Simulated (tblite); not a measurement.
# Geometry relaxation, with input and output: C3H8Cl3NSi2 (part 1 of 4)

The run: geometry relaxation of C3H8Cl3NSi2. Method and program: GFN2-xTB geometry optimisation, gas phase (tblite 0.8.0).

It belongs to a series of runs on one base structure; here: H on C replaced by CCl3.

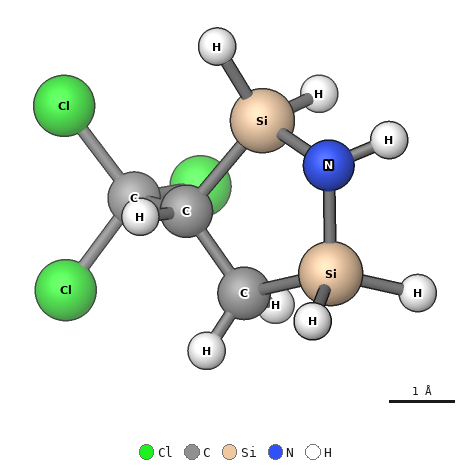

*The input geometry (ball-and-stick view, seen at a tilt).*

## Summary

| quantity | value |
| --- | --- |
| outcome | converged |
| total energy | −832.3671 eV |
| hardware | 1 CPU thread, shared host |
| wall time | 1.8 s |
| peak memory | 0.18 GiB |

## The input
```
{"job": {"kind": "relax", "xc": "GFN2-xTB", "basis": "xTB"}, "charge": 0, "multiplicity": 1}
Cl     3.200600     1.224300    -0.554100
C      2.137400    -0.225000    -0.461500
Cl     2.602400    -1.287600    -1.844900
Cl     2.562400    -1.122800     1.034100
C      0.649400     0.133800    -0.545300
C     -0.334100    -1.074300    -0.568700
Si    -2.017400    -0.427100    -0.000900
N     -1.743900     1.119600     0.690100
Si    -0.046700     1.266700     0.818500
H      0.490100     0.693700    -1.483700
H     -0.019400    -1.863800     0.125600
H     -0.400400    -1.519500    -1.563700
H     -2.585100    -1.288200     1.074800
H     -2.936900    -0.268700    -1.140900
H     -2.185000     1.183000     1.605700
H      0.302600     0.778300     2.175100
H      0.317000     2.689600     0.629800
```

The first line tells a small driver script what to run in tblite; the rest is the geometry in Å.

Launch command:
```bash
OMP_NUM_THREADS=1 python <driver script> task.json out
```

## Output
```
step      E/eV     max force
  0    -831.78685    2.302
  1    -831.90599    0.866
  2    -831.96911    0.802
  3    -832.01931    0.759
  4    -832.09837    0.689
  5    -832.14743    0.528
  6    -832.19019    0.443
  7    -832.22163    0.406
  8    -832.25495    0.451
  9    -832.28167    0.415
 10    -832.30056    0.319
 11    -832.31467    0.426
 12    -832.32343    0.336
 13    -832.33126    0.193
 14    -832.33700    0.160
 15    -832.34013    0.184
 16    -832.34404    0.152
 17    -832.34609    0.093
 18    -832.34765    0.075
 19    -832.34888    0.089
 20    -832.34996    0.088
 21    -832.35075    0.062
 22    -832.35143    0.062
 23    -832.35217    0.061
 24    -832.35305    0.085
 25    -832.35400    0.083
 26    -832.35477    0.066
 27    -832.35529    0.054
 28    -832.35576    0.060
 29    -832.35633    0.074
 30    -832.35700    0.081
 31    -832.35761    0.055
 32    -832.35802    0.043
 33    -832.35834    0.040
 34    -832.35872    0.051
 35    -832.35927    0.064
 36    -832.36004    0.066
 37    -832.36094    0.070
 38    -832.36177    0.057
 39    -832.36243    0.058
 40    -832.36298    0.049
 41    -832.36351    0.055
 42    -832.36400    0.042
 43    -832.36437    0.039
 44    -832.36461    0.034
 45    -832.36479    0.037
 46    -832.36496    0.035
 47    -832.36512    0.033
 48    -832.36527    0.025
 49    -832.36540    0.028
 50    -832.36551    0.025
 51    -832.36562    0.029
 52    -832.36572    0.024
 53    -832.36579    0.018
 54    -832.36583    0.019
 55    -832.36587    0.017
 56    -832.36594    0.020
 57    -832.36602    0.022
 58    -832.36610    0.020
 59    -832.36617    0.019
 60    -832.36624    0.018
 61    -832.36633    0.026
 62    -832.36645    0.029
 63    -832.36656    0.024
 64    -832.36664    0.019
 65    -832.36667    0.018
 66    -832.36670    0.015
 67    -832.36674    0.017
 68    -832.36678    0.020
 69    -832.36681    0.014
 70    -832.36684    0.014
 71    -832.36687    0.012
 72    -832.36690    0.013
 73    -832.36693    0.016
 74    -832.36696    0.016
 75    -832.36699    0.019
 76    -832.36702    0.017
 77    -832.36706    0.015
 78    -832.36710    0.019
 79    -832.36713    0.016
 80    -832.36714    0.009
```

## Trajectory as extended XYZ (Å, eV, eV/Å), 47 of the 81 frames kept, from step=0 to step=80
```
17
Properties=species:S:1:pos:R:3:forces:R:3 step=0 energy=-831.78685
Cl    3.2006    1.2243   -0.5541   -0.4640  -0.2970   0.1180
C     2.1374   -0.2250   -0.4615   -0.5070  -0.1280  -0.1670
Cl    2.6024   -1.2876   -1.8449   -0.0920   0.1410   0.1820
Cl    2.5624   -1.1228    1.0341   -0.2550   0.3240  -0.3440
C     0.6494    0.1338   -0.5453   -0.0890  -0.2830  -0.0800
C    -0.3341   -1.0743   -0.5687    0.5530   0.1540  -0.0220
Si   -2.0174   -0.4271   -0.0009   -1.3830  -1.3040  -0.3900
N    -1.7439    1.1196    0.6901   -0.4440   0.0310   0.6560
Si   -0.0467    1.2667    0.8185    1.6610   1.1510   1.1020
H     0.4901    0.6937   -1.4837    0.2890  -0.2620   0.1610
H    -0.0194   -1.8638    0.1256    0.1810   0.2320  -0.2220
H    -0.4004   -1.5195   -1.5637    0.2260  -0.0230   0.1120
H    -2.5851   -1.2882    1.0748    0.1120   0.0900  -0.3860
H    -2.9369   -0.2687   -1.1409    0.1050   0.0350   0.1610
H    -2.1850    1.1830    1.6057   -0.0450   0.4100  -0.5390
H     0.3026    0.7783    2.1751    0.2230   0.1030  -0.3110
H     0.3170    2.6896    0.6298   -0.0720  -0.3740  -0.0330
17
Properties=species:S:1:pos:R:3:forces:R:3 step=2 energy=-831.96911
Cl    3.1824    1.2139   -0.5496   -0.3630  -0.1000   0.0730
C     2.1190   -0.2303   -0.4677   -0.2580  -0.1010  -0.0560
Cl    2.5991   -1.2832   -1.8393   -0.0700   0.0010  -0.0090
Cl    2.5522   -1.1110    1.0220   -0.2150   0.1440  -0.1110
C     0.6452    0.1284   -0.5436   -0.1430   0.2010   0.2440
C    -0.3214   -1.0681   -0.5690   -0.2470   0.0710   0.0400
Si   -2.0559   -0.4620   -0.0101    0.1330   0.0140  -0.0190
N    -1.7394    1.1097    0.6981    0.5600  -0.5570   0.1400
Si   -0.0042    1.2987    0.8517   -0.0600  -0.1140   0.0610
H     0.5007    0.6844   -1.4786    0.1460  -0.0950   0.0340
H    -0.0110   -1.8560    0.1186    0.2300   0.1000  -0.0450
H    -0.3907   -1.5203   -1.5599    0.2440   0.0090   0.0380
H    -2.5834   -1.2888    1.0631   -0.1540  -0.2880   0.0030
H    -2.9368   -0.2673   -1.1391   -0.2270   0.0420  -0.2150
H    -2.1933    1.2000    1.5976   -0.1200   0.3470  -0.3020
H     0.3138    0.7812    2.1682    0.3990  -0.0240   0.2250
H     0.3168    2.6828    0.6277    0.1470   0.3500  -0.0980
17
Properties=species:S:1:pos:R:3:forces:R:3 step=3 energy=-832.01931
Cl    3.1668    1.2075   -0.5461   -0.2820   0.0280   0.0380
C     2.1059   -0.2348   -0.4714   -0.1330  -0.0460   0.0380
Cl    2.5961   -1.2815   -1.8372   -0.0850  -0.0640  -0.1000
Cl    2.5433   -1.1030    1.0147   -0.1820   0.0150   0.0410
C     0.6402    0.1310   -0.5372   -0.1630   0.2160   0.1740
C    -0.3223   -1.0640   -0.5682   -0.3220  -0.0040   0.0560
Si   -2.0677   -0.4748   -0.0138    0.4240   0.2620   0.0020
N    -1.7235    1.0925    0.7029    0.5050  -0.5400   0.1730
Si    0.0103    1.3084    0.8661   -0.3010  -0.3280  -0.2020
H     0.5081    0.6786   -1.4758    0.0510   0.0110  -0.0080
H    -0.0023   -1.8507    0.1148    0.1930   0.0720   0.0180
H    -0.3813   -1.5205   -1.5576    0.2180   0.0390   0.0050
H    -2.5863   -1.2957    1.0585   -0.2220  -0.3720   0.0930
H    -2.9420   -0.2657   -1.1435   -0.2500   0.0380  -0.2320
H    -2.1998    1.2147    1.5887   -0.0620   0.2980  -0.3720
H     0.3274    0.7817    2.1706    0.4450  -0.0490   0.3700
H     0.3201    2.6883    0.6247    0.1660   0.4230  -0.0950
17
Properties=species:S:1:pos:R:3:forces:R:3 step=5 energy=-832.14743
Cl    3.1084    1.1946   -0.5352   -0.0340   0.3280  -0.0560
C     2.0632   -0.2479   -0.4771    0.1570   0.1100   0.2260
Cl    2.5814   -1.2811   -1.8386   -0.1620  -0.1360  -0.1930
Cl    2.5081   -1.0835    1.0007   -0.0750  -0.3230   0.3900
C     0.6169    0.1447   -0.5167   -0.0660  -0.0290  -0.2160
C    -0.3357   -1.0545   -0.5636   -0.0310  -0.1530  -0.0080
Si   -2.0850   -0.5018   -0.0258    0.3280   0.2570   0.0700
N    -1.6601    1.0191    0.7302   -0.0720  -0.1360   0.3270
Si    0.0436    1.3249    0.8985   -0.2090  -0.2850  -0.2720
H     0.5294    0.6658   -1.4690   -0.2360   0.2820  -0.0990
H     0.0311   -1.8312    0.1062   -0.0040   0.0100   0.1640
H    -0.3432   -1.5175   -1.5511    0.0630   0.0960  -0.0650
H    -2.6066   -1.3350    1.0476   -0.1980  -0.2650  -0.0550
H    -2.9675   -0.2596   -1.1642   -0.0500  -0.0050   0.0310
H    -2.2203    1.2728    1.5393    0.1070   0.1210  -0.5030
H     0.3924    0.7823    2.1968    0.4150   0.0940   0.2370
H     0.3371    2.7199    0.6120    0.0680   0.0330   0.0210
17
Properties=species:S:1:pos:R:3:forces:R:3 step=7 energy=-832.22163
Cl    3.0701    1.2070   -0.5319    0.0240   0.1760  -0.0220
C     2.0468   -0.2490   -0.4671    0.1420   0.0790   0.0800
Cl    2.5610   -1.2881   -1.8494   -0.1640   0.0230   0.0660
Cl    2.4811   -1.0920    1.0159   -0.0530  -0.2090   0.1610
C     0.6008    0.1496   -0.5185    0.1500  -0.1060  -0.1890
C    -0.3419   -1.0574   -0.5623    0.2370  -0.0460  -0.0650
Si   -2.0817   -0.5075   -0.0281   -0.1840  -0.2410   0.0260
N    -1.6239    0.9659    0.7629   -0.1620   0.1060   0.0780
Si    0.0559    1.3202    0.9064    0.2670  -0.0050   0.1010
H     0.5263    0.6763   -1.4711   -0.2630   0.2140  -0.0400
H     0.0504   -1.8186    0.1118   -0.1130  -0.0180   0.1370
H    -0.3166   -1.5102   -1.5517   -0.0600  -0.0070  -0.0880
H    -2.6306   -1.3740    1.0332   -0.0610  -0.0310  -0.2920
H    -2.9842   -0.2564   -1.1719    0.1460  -0.0230   0.2490
H    -2.2301    1.3182    1.4821   -0.1040   0.1660  -0.1250
H     0.4589    0.7918    2.2230    0.2410   0.2700  -0.1850
H     0.3508    2.7364    0.6067   -0.0430  -0.3480   0.1060
17
Properties=species:S:1:pos:R:3:forces:R:3 step=9 energy=-832.28167
Cl    3.0369    1.2320   -0.5300    0.0740  -0.1060   0.0710
C     2.0434   -0.2440   -0.4524    0.0100  -0.0040  -0.1690
Cl    2.5296   -1.2927   -1.8536   -0.0290   0.1470   0.2730
Cl    2.4518   -1.1158    1.0416   -0.0310   0.0830  -0.2280
C     0.5969    0.1498   -0.5315    0.1140   0.0590   0.1140
C    -0.3342   -1.0636   -0.5656    0.0990   0.0840  -0.0330
Si   -2.0831   -0.5247   -0.0267   -0.0510  -0.2020   0.0320
N    -1.5994    0.9225    0.7994   -0.0300   0.0850  -0.0640
Si    0.0787    1.3084    0.9156    0.1190  -0.0020   0.1470
H     0.5023    0.7026   -1.4753   -0.1020  -0.0310   0.1330
H     0.0595   -1.8089    0.1279   -0.1240  -0.0200  -0.0160
H    -0.2966   -1.5048   -1.5592   -0.1060  -0.1360  -0.0180
H    -2.6597   -1.4156    0.9987   -0.0180   0.0020  -0.2540
H    -2.9899   -0.2551   -1.1615    0.1440  -0.0060   0.2070
H    -2.2460    1.3728    1.4172   -0.1200   0.1380   0.0100
H     0.5414    0.8215    2.2355    0.1140   0.2590  -0.3040
H     0.3613    2.7275    0.6099   -0.0640  -0.3490   0.0990
17
Properties=species:S:1:pos:R:3:forces:R:3 step=10 energy=-832.30056
Cl    3.0287    1.2391   -0.5280    0.1140  -0.1480   0.0920
C     2.0439   -0.2418   -0.4509   -0.0430  -0.0070  -0.1900
Cl    2.5181   -1.2909   -1.8488    0.0460   0.1240   0.2300
Cl    2.4416   -1.1232    1.0460   -0.0080   0.1480  -0.2830
C     0.5989    0.1511   -0.5341    0.0060   0.0830   0.1770
C    -0.3291   -1.0643   -0.5676   -0.0070   0.0750  -0.0120
Si   -2.0833   -0.5341   -0.0249    0.1170  -0.0270   0.0470
N    -1.5933    0.9110    0.8105   -0.0720   0.0980  -0.0160
Si    0.0879    1.3030    0.9208   -0.0740  -0.0650   0.0550
H     0.4904    0.7119   -1.4739   -0.0280  -0.0930   0.1760
H     0.0588   -1.8065    0.1337   -0.0980  -0.0130  -0.0750
H    -0.2931   -1.5062   -1.5626   -0.0940  -0.1340   0.0440
H    -2.6702   -1.4297    0.9808   -0.0350  -0.0540  -0.1600
H    -2.9878   -0.2549   -1.1522    0.0920   0.0100   0.1240
H    -2.2537    1.3939    1.3950    0.0160   0.0270  -0.0730
H     0.5722    0.8384    2.2323    0.1130   0.1890  -0.1990
H     0.3631    2.7153    0.6139   -0.0440  -0.2130   0.0640
17
Properties=species:S:1:pos:R:3:forces:R:3 step=12 energy=-832.32343
Cl    3.0284    1.2415   -0.5209    0.1650  -0.0780   0.0770
C     2.0442   -0.2379   -0.4579   -0.0980   0.0500  -0.0320
Cl    2.5071   -1.2828   -1.8314    0.1450  -0.0180  -0.0510
Cl    2.4303   -1.1260    1.0378    0.0420   0.1160  -0.1480
C     0.6016    0.1552   -0.5300   -0.1470  -0.0230   0.0890
C    -0.3221   -1.0622   -0.5709   -0.1320  -0.0300   0.0300
Si   -2.0761   -0.5453   -0.0195    0.1970   0.1800   0.0340
N    -1.5900    0.9031    0.8193   -0.2200   0.1560   0.1040
Si    0.0931    1.2914    0.9280   -0.2580  -0.1000  -0.1010
H     0.4724    0.7199   -1.4628    0.0400  -0.0600   0.1190
H     0.0507   -1.8053    0.1374   -0.0150  -0.0230  -0.0950
H    -0.2958   -1.5150   -1.5643   -0.0410  -0.0490   0.1150
H    -2.6849   -1.4496    0.9499   -0.0530  -0.1500   0.0050
H    -2.9790   -0.2542   -1.1327   -0.0080   0.0480  -0.0340
H    -2.2647    1.4218    1.3677    0.2210  -0.1570  -0.1980
H     0.6156    0.8699    2.2178    0.1630   0.0150   0.1150
H     0.3621    2.6875    0.6228   -0.0010   0.1240  -0.0270
17
Properties=species:S:1:pos:R:3:forces:R:3 step=14 energy=-832.33700
Cl    3.0419    1.2345   -0.5154    0.0940  -0.0050   0.0320
C     2.0401   -0.2348   -0.4632   -0.0090   0.0340   0.0530
Cl    2.5160   -1.2805   -1.8288    0.0850  -0.0290  -0.1320
Cl    2.4339   -1.1177    1.0246    0.0420   0.0060   0.0220
C     0.5966    0.1538   -0.5236   -0.0310  -0.0650  -0.0370
C    -0.3263   -1.0621   -0.5698   -0.0340  -0.0640   0.0360
Si   -2.0685   -0.5398   -0.0165   -0.1280  -0.0250   0.0090
N    -1.5968    0.9105    0.8144   -0.0810   0.0470   0.0050
Si    0.0814    1.2875    0.9260    0.0330   0.0670   0.0610
H     0.4723    0.7157   -1.4535   -0.0250   0.0340  -0.0080
H     0.0461   -1.8081    0.1317    0.0140  -0.0670   0.0020
H    -0.3022   -1.5210   -1.5584   -0.0360  -0.0170   0.0260
H    -2.6866   -1.4556    0.9452    0.0050  -0.0710  -0.0450
H    -2.9750   -0.2517   -1.1296    0.0090   0.0500  -0.0210
H    -2.2628    1.4196    1.3671   -0.0180   0.0110  -0.0250
H     0.6235    0.8758    2.2163    0.1010   0.0180   0.0470
H     0.3596    2.6858    0.6236   -0.0230   0.0740  -0.0270
17
Properties=species:S:1:pos:R:3:forces:R:3 step=16 energy=-832.34404
Cl    3.0486    1.2326   -0.5070    0.0140  -0.0160   0.0030
C     2.0339   -0.2303   -0.4628    0.0750  -0.0400   0.0020
Cl    2.5206   -1.2798   -1.8342    0.0310   0.0440  -0.0620
Cl    2.4307   -1.1147    1.0190    0.0410  -0.0400   0.0620
C     0.5893    0.1510   -0.5211    0.0540   0.0120  -0.0110
C    -0.3308   -1.0665   -0.5670    0.0120  -0.0300   0.0380
Si   -2.0712   -0.5428   -0.0130   -0.1410  -0.0550   0.0100
N    -1.5983    0.9061    0.8208    0.0230   0.0120  -0.0130
Si    0.0807    1.2861    0.9333    0.0870   0.0740   0.0840
H     0.4649    0.7198   -1.4461   -0.0490   0.0220  -0.0370
H     0.0465   -1.8122    0.1307    0.0110  -0.0800   0.0470
H    -0.3042   -1.5269   -1.5535   -0.0520  -0.0120  -0.0210
H    -2.6961   -1.4779    0.9277    0.0240  -0.0270  -0.0350
H    -2.9733   -0.2453   -1.1261   -0.0050   0.0560  -0.0360
H    -2.2678    1.4353    1.3462   -0.0740   0.0340   0.0390
H     0.6607    0.8912    2.2197   -0.0030   0.0290  -0.0540
H     0.3587    2.6864    0.6234   -0.0490   0.0170  -0.0170
17
Properties=species:S:1:pos:R:3:forces:R:3 step=17 energy=-832.34609
Cl    3.0513    1.2319   -0.5041   -0.0090  -0.0260  -0.0030
C     2.0336   -0.2294   -0.4624    0.0720  -0.0550  -0.0230
Cl    2.5227   -1.2788   -1.8377    0.0140   0.0690  -0.0230
Cl    2.4304   -1.1148    1.0189    0.0370  -0.0440   0.0470
C     0.5879    0.1502   -0.5207    0.0590   0.0250   0.0150
C    -0.3322   -1.0689   -0.5652    0.0190  -0.0060   0.0350
Si   -2.0748   -0.5447   -0.0115   -0.0560  -0.0130   0.0060
N    -1.5987    0.9050    0.8233    0.0540  -0.0100  -0.0160
Si    0.0820    1.2868    0.9373    0.0430   0.0400   0.0300
H     0.4611    0.7219   -1.4444   -0.0410  -0.0050  -0.0190
H     0.0468   -1.8154    0.1316    0.0020  -0.0600   0.0390
H    -0.3059   -1.5290   -1.5523   -0.0530  -0.0030  -0.0080
H    -2.6990   -1.4865    0.9209    0.0140  -0.0300  -0.0130
H    -2.9729   -0.2418   -1.1256   -0.0150   0.0560  -0.0410
H    -2.2706    1.4412    1.3392   -0.0630   0.0240   0.0420
H     0.6738    0.8972    2.2200   -0.0230   0.0250  -0.0560
H     0.3575    2.6872    0.6229   -0.0530   0.0100  -0.0140
17
Properties=species:S:1:pos:R:3:forces:R:3 step=19 energy=-832.34888
Cl    3.0577    1.2288   -0.5014   -0.0220  -0.0170  -0.0020
C     2.0381   -0.2311   -0.4633    0.0110  -0.0310  -0.0180
Cl    2.5286   -1.2737   -1.8436   -0.0040   0.0630   0.0120
Cl    2.4352   -1.1169    1.0204    0.0220  -0.0390  -0.0040
C     0.5899    0.1494   -0.5194    0.0200  -0.0120   0.0290
C    -0.3331   -1.0721   -0.5609    0.0170   0.0200   0.0210
Si   -2.0803   -0.5448   -0.0096    0.0770   0.0410  -0.0180
N    -1.6002    0.9079    0.8230    0.0430  -0.0330   0.0000
Si    0.0829    1.2898    0.9404   -0.0250  -0.0170  -0.0790
H     0.4555    0.7226   -1.4433   -0.0050  -0.0500   0.0290
H     0.0458   -1.8233    0.1338   -0.0150   0.0030   0.0030
H    -0.3132   -1.5315   -1.5504   -0.0310   0.0230   0.0390
H    -2.6995   -1.4950    0.9154   -0.0080  -0.0290   0.0060
H    -2.9724   -0.2346   -1.1279   -0.0090   0.0440  -0.0180
H    -2.2751    1.4439    1.3381   -0.0120   0.0010   0.0170
H     0.6813    0.9031    2.2173   -0.0120   0.0090  -0.0020
H     0.3518    2.6895    0.6214   -0.0460   0.0230  -0.0140
17
Properties=species:S:1:pos:R:3:forces:R:3 step=21 energy=-832.35075
Cl    3.0634    1.2247   -0.5004   -0.0210   0.0160   0.0060
C     2.0433   -0.2345   -0.4651   -0.0260   0.0090   0.0280
Cl    2.5345   -1.2661   -1.8474   -0.0110   0.0150  -0.0080
Cl    2.4428   -1.1205    1.0207    0.0060  -0.0380  -0.0330
C     0.5938    0.1472   -0.5170   -0.0120  -0.0410   0.0090
C    -0.3325   -1.0730   -0.5563   -0.0010   0.0070   0.0090
Si   -2.0803   -0.5416   -0.0098    0.0410   0.0040  -0.0190
N    -1.6016    0.9121    0.8202   -0.0220  -0.0120   0.0370
Si    0.0813    1.2922    0.9367   -0.0010  -0.0110  -0.0500
H     0.4528    0.7184   -1.4413    0.0240  -0.0510   0.0260
H     0.0433   -1.8295    0.1351   -0.0110   0.0320  -0.0010
H    -0.3220   -1.5316   -1.5464    0.0040   0.0260   0.0330
H    -2.6973   -1.4980    0.9147    0.0020   0.0110  -0.0280
H    -2.9718   -0.2270   -1.1311    0.0200   0.0240   0.0240
H    -2.2776    1.4406    1.3444    0.0420  -0.0220  -0.0230
H     0.6774    0.9051    2.2139   -0.0010   0.0090   0.0100
H     0.3436    2.6932    0.6192   -0.0360   0.0240  -0.0200
17
Properties=species:S:1:pos:R:3:forces:R:3 step=23 energy=-832.35217
Cl    3.0635    1.2235   -0.4987   -0.0210   0.0320   0.0200
C     2.0445   -0.2366   -0.4644   -0.0050   0.0110   0.0350
Cl    2.5364   -1.2591   -1.8506   -0.0110  -0.0180  -0.0280
Cl    2.4471   -1.1265    1.0186    0.0020  -0.0340  -0.0330
C     0.5954    0.1433   -0.5141   -0.0110  -0.0050   0.0060
C    -0.3320   -1.0730   -0.5523   -0.0160  -0.0190   0.0020
Si   -2.0779   -0.5401   -0.0110   -0.0450  -0.0180   0.0130
N    -1.6011    0.9109    0.8221   -0.0190  -0.0010   0.0360
Si    0.0815    1.2931    0.9320    0.0140   0.0260   0.0450
H     0.4521    0.7120   -1.4380    0.0300  -0.0210  -0.0200
H     0.0414   -1.8311    0.1367    0.0030   0.0060   0.0270
H    -0.3268   -1.5299   -1.5415    0.0260  -0.0040  -0.0190
H    -2.6970   -1.5015    0.9099    0.0130   0.0350  -0.0480
H    -2.9702   -0.2193   -1.1313    0.0350   0.0130   0.0330
H    -2.2777    1.4402    1.3446    0.0460  -0.0210  -0.0210
H     0.6787    0.9091    2.2120   -0.0110   0.0190  -0.0240
H     0.3353    2.6972    0.6159   -0.0290  -0.0020  -0.0240
```

Hardware used: one thread of Arm Neoverse N1. The machine was shared with other jobs.
